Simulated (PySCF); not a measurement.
## Spin–spin coupling calculation, with input and output: C4H9Al

System: C4H9Al, SMILES [CH3][AlH][CH]1CC1.
Method: PBE0/3-21G indirect spin-spin coupling, non-relativistic, gas phase (PySCF 2.14.0).

The geometry comes from this level: GFN2-xTB. Figures and captions count atoms from 1; the log counts them from 0 in places.

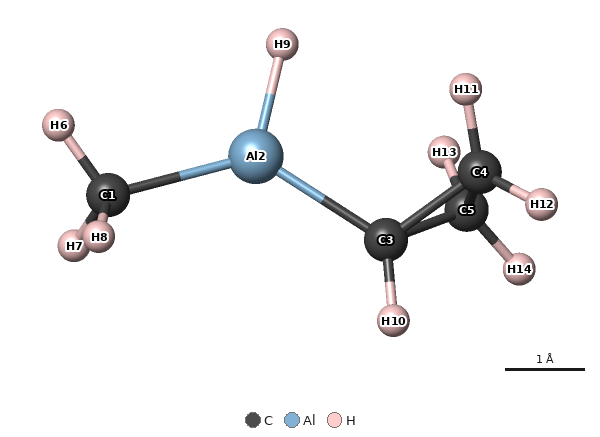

*The input geometry (ball-and-stick view, seen at a tilt; atoms are numbered from 1 in the order of the input). Sticks mark near contacts.*

**Key numbers**

```tsv
quantity	value
outcome	converged
total energy	−397.721196 hartree
HOMO	−7.17 eV
LUMO	−0.75 eV
dipole moment	0.71 D
hardware	1 CPU thread, shared host
wall time	5 s
peak memory	0.42 GiB
```

**Notes**

Settings noted for this run: PBE0/3-21G.

**The input**
```
{"job": {"kind": "j", "xc": "PBE0", "basis": "3-21G"}, "charge": 0, "multiplicity": 1}
C      2.804953    -0.211496     0.056919
Al     0.909788     0.361729     0.212391
C     -0.759801    -0.565723    -0.319328
C     -1.846888     0.415232    -0.724421
C     -1.916828    -0.234308     0.607813
H      3.484977     0.635856     0.209534
H      3.088213    -0.971485     0.794431
H      3.043664    -0.636536    -0.925564
H      0.571196     1.744011     0.836242
H     -0.851928    -1.541459    -0.797451
H     -1.590863     1.470376    -0.742020
H     -2.555047     0.126693    -1.488113
H     -1.707945     0.391074     1.470515
H     -2.674168    -0.984436     0.786887
```

The first line tells a small driver script what to run in PySCF; the rest is the geometry in Å.

Run as:
```bash
OMP_NUM_THREADS=1 python <driver script> task.json out
```

**The program's output**
```
coarse grid: 11552 points
cycle   1  E = -397.6573650823  dE =  9.128e-02  |g| = 4.002e-01  |ddm| = 3.247e+00
cycle   2  E = -397.6525687329  dE =  4.796e-03  |g| = 4.220e-01  |ddm| = 8.536e-01
cycle   3  E = -397.7004285871  dE = -4.786e-02  |g| = 2.128e-02  |ddm| = 4.523e-01
cycle   4  E = -397.7005372884  dE = -1.087e-04  |g| = 1.184e-02  |ddm| = 4.274e-02
cycle   5  E = -397.7005740303  dE = -3.674e-05  |g| = 2.431e-03  |ddm| = 1.578e-02
cycle   6  E = -397.7005757242  dE = -1.694e-06  |g| = 3.148e-04  |ddm| = 3.108e-03
final grid: 105072 points
cycle   7  E = -397.7211868032  dE = -1.759e-05  |g| = 5.992e-03  |ddm| = 1.723e-02
cycle   8  E = -397.7211848092  dE =  1.994e-06  |g| = 6.669e-03  |ddm| = 1.330e-02
cycle   9  E = -397.7211964465  dE = -1.164e-05  |g| = 1.719e-04  |ddm| = 7.010e-03
cycle  10  E = -397.7211964527  dE = -6.194e-09  |g| = 9.891e-05  |ddm| = 3.022e-04
cycle  11  E = -397.7211964551  dE = -2.396e-09  |g| = 2.185e-05  |ddm| = 1.236e-04
cycle  12  E = -397.7211964553  dE = -1.496e-10  |g| = 3.383e-06  |ddm| = 3.661e-05
```

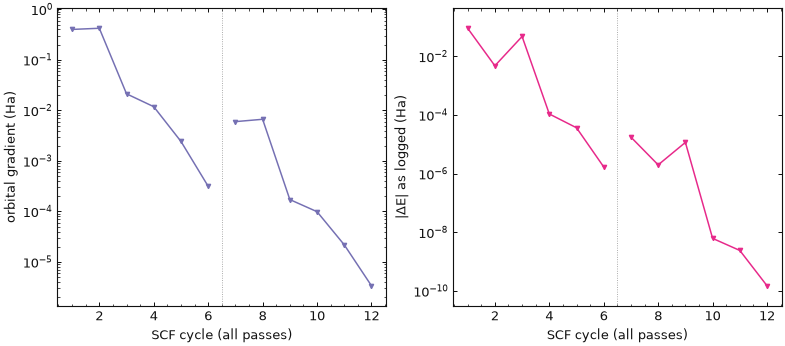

*Convergence of the self-consistent field: orbital gradient and size of the energy change against the SCF cycle. The dotted line marks the change from a coarse to the final integration grid.*

The first 6 cycles use a coarse grid, the final grid takes over at cycle 7, and the field converges after 12 cycles in all.

```
converged SCF energy = -397.7211964553

Indirect spin-spin couplings (Hz)
  i      j    bonds     total        FC       PSO       DSO        SD
  0 C    1 Al   1     55.008    57.518    -2.576     0.066         -
  0 C    2 C    2      5.704     5.842    -0.110    -0.028         -
  0 C    3 C    3      0.430     0.496    -0.016    -0.050         -
  0 C    4 C    3      0.380     0.444    -0.015    -0.050         -
  0 C    5 H    1     91.291    89.048     1.646     0.597         -
  0 C    6 H    1     90.425    88.133     1.688     0.604         -
  0 C    7 H    1     90.722    88.452     1.668     0.602         -
  0 C    8 H    2     12.255    12.596    -0.080    -0.261         -
  0 C    9 H    3     -0.752    -0.662    -0.002    -0.087         -
  0 C   10 H    4      0.431     0.575     0.020    -0.164         -
  0 C   11 H    4      0.281     0.430     0.063    -0.212         -
  0 C   12 H    4      0.406     0.545     0.021    -0.160         -
  0 C   13 H    4      0.247     0.394     0.064    -0.211         -
  1 Al   2 C    1     73.932    76.602    -2.782     0.113         -
  1 Al   3 C    2     -1.026    -0.810    -0.211    -0.004         -
  1 Al   4 C    2     -0.988    -0.776    -0.208    -0.004         -
  1 Al   5 H    2     -6.257    -5.477    -0.600    -0.181         -
  1 Al   6 H    2     -4.362    -3.969    -0.200    -0.193         -
  1 Al   7 H    2     -6.246    -5.698    -0.359    -0.190         -
  1 Al   8 H    1    149.656   151.717    -2.375     0.314         -
  1 Al   9 H    2      0.256     0.960    -0.442    -0.261         -
  1 Al  10 H    3      5.305     5.341    -0.153     0.117         -
  1 Al  11 H    3      4.027     4.239     0.130    -0.342         -
  1 Al  12 H    3      5.190     5.217    -0.142     0.115         -
  1 Al  13 H    3      4.001     4.211     0.133    -0.343         -
  2 C    3 C    1      7.108     7.224    -0.325     0.209         -
  2 C    4 C    1      7.101     7.213    -0.320     0.209         -
  2 C    5 H    3      3.353     3.591     0.033    -0.271         -
  2 C    6 H    3     -0.746    -0.652    -0.002    -0.092         -
  2 C    7 H    3     -0.496    -0.441    -0.034    -0.021         -
  2 C    8 H    2     10.117    10.353    -0.127    -0.109         -
  2 C    9 H    1    114.799   112.810     0.997     0.992         -
  2 C   10 H    2     -0.585    -0.591     0.246    -0.240         -
  2 C   11 H    2     -3.070    -2.968     0.193    -0.295         -
  2 C   12 H    2     -0.576    -0.581     0.246    -0.241         -
  2 C   13 H    2     -3.086    -2.986     0.193    -0.293         -
  3 C    4 C    1     15.916    16.421    -0.701     0.196         -
  3 C    6 H    4     -0.270    -0.110     0.057    -0.217         -
  3 C    8 H    3      1.125     1.045     0.017     0.064         -
  3 C    9 H    2     -3.128    -3.107     0.202    -0.223         -
  3 C   10 H    1    117.156   115.289     0.953     0.914         -
  3 C   11 H    1    119.921   118.161     0.889     0.871         -
  3 C   12 H    2     -3.152    -3.022     0.164    -0.294         -
  3 C   13 H    2     -2.650    -2.443     0.145    -0.352         -
  4 C    5 H    4     -0.292    -0.128     0.055    -0.219         -
  4 C    7 H    4     -0.202    -0.057     0.051    -0.196         -
  4 C    8 H    3      0.956     0.879     0.021     0.056         -
  4 C    9 H    2     -3.158    -3.138     0.201    -0.221         -
  4 C   10 H    2     -3.167    -3.038     0.164    -0.293         -
  4 C   11 H    2     -2.645    -2.437     0.145    -0.353         -
  4 C   12 H    1    117.083   115.213     0.957     0.913         -
  4 C   13 H    1    120.029   118.271     0.888     0.870         -
  5 H    6 H    2    -15.059   -13.895     1.201    -2.365         -
  5 H    7 H    2    -14.286   -13.087     1.198    -2.397         -
  5 H    8 H    3      0.123     0.345    -0.079    -0.144         -
  5 H    9 H    4     -0.959    -0.209     0.309    -1.058         -
  5 H   10 H    5     -0.346     0.053     0.075    -0.474         -
  5 H   11 H    5     -0.483     0.095     0.283    -0.862         -
  5 H   12 H    5     -0.424     0.056     0.118    -0.598         -
  5 H   13 H    5     -0.618     0.005     0.308    -0.930         -
  6 H    7 H    2    -15.854   -14.716     1.198    -2.336         -
  6 H    8 H    3     -1.124    -0.040     0.213    -1.298         -
  6 H    9 H    4     -0.171     0.040     0.066    -0.277         -
  6 H   10 H    5     -0.718    -0.070     0.212    -0.861         -
  6 H   11 H    5     -0.617    -0.053     0.298    -0.862         -
  6 H   12 H    5     -0.364    -0.043     0.045    -0.365         -
  6 H   13 H    5     -0.293     0.085     0.182    -0.561         -
  7 H    8 H    3      0.752     2.135     0.276    -1.659         -
  7 H   10 H    5     -0.443    -0.043     0.096    -0.496         -
  7 H   11 H    5     -0.350     0.007     0.178    -0.535         -
  7 H   12 H    5     -0.695    -0.067     0.216    -0.843         -
  7 H   13 H    5     -0.521    -0.029     0.267    -0.759         -
  8 H    9 H    3      1.520     2.948     0.458    -1.885         -
  8 H   10 H    4      0.734    -0.249    -0.487     1.469         -
  8 H   11 H    4     -1.004    -0.320     0.470    -1.154         -
  8 H   12 H    4      0.708    -0.227    -0.468     1.402         -
  8 H   13 H    4     -1.022    -0.328     0.474    -1.168         -
  9 H   10 H    3      3.630     5.192     1.075    -2.638         -
  9 H   11 H    3      7.021     7.129     0.048    -0.156         -
  9 H   12 H    3      3.607     5.168     1.073    -2.634         -
  9 H   13 H    3      7.087     7.188     0.044    -0.145         -
 10 H   11 H    2     -8.468    -7.028     1.278    -2.718         -
 10 H   12 H    3      5.940     6.005     0.033    -0.097         -
 10 H   13 H    3      1.673     3.338     1.040    -2.705         -
 11 H   12 H    3      1.639     3.305     1.039    -2.705         -
 11 H   13 H    3      5.382     5.726     0.147    -0.491         -
 12 H   13 H    2     -8.438    -6.995     1.279    -2.722         -
```

Hardware: one thread of Intel Xeon Platinum 8488C. The machine was shared with other jobs.
